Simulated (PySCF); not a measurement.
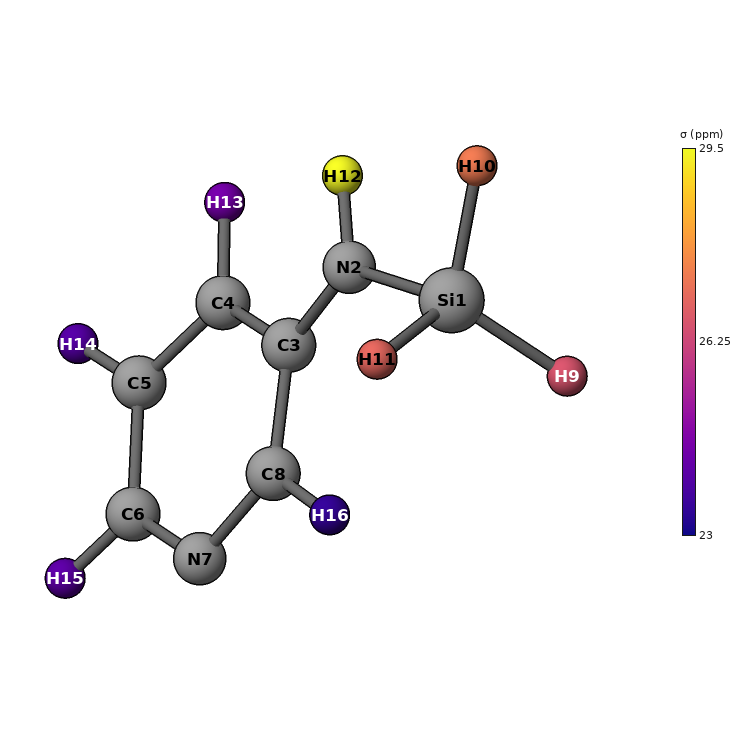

Atoms are coloured by their isotropic NMR shieldings (H only, the others grey). Geometry: a frame of a GFN2-xTB molecular-dynamics simulation, not a minimum. Method: GIAO PBE0/pcSseg-1 NMR shielding, non-relativistic, gas phase (PySCF 2.14.0).

List the isotropic NMR shieldings of the H atoms.

| atom | σ (ppm) |
| --- | --- |
| H9 | 26.57 |
| H10 | 27.34 |
| H11 | 26.98 |
| H12 | 29.45 |
| H13 | 24.49 |
| H14 | 23.98 |
| H15 | 24.09 |
| H16 | 23.48 |

Timing: the PBE0/pcSseg-1 NMR shielding run behind this (16 atoms in its input) took 65 s (wall time) on one thread (processor not recorded).
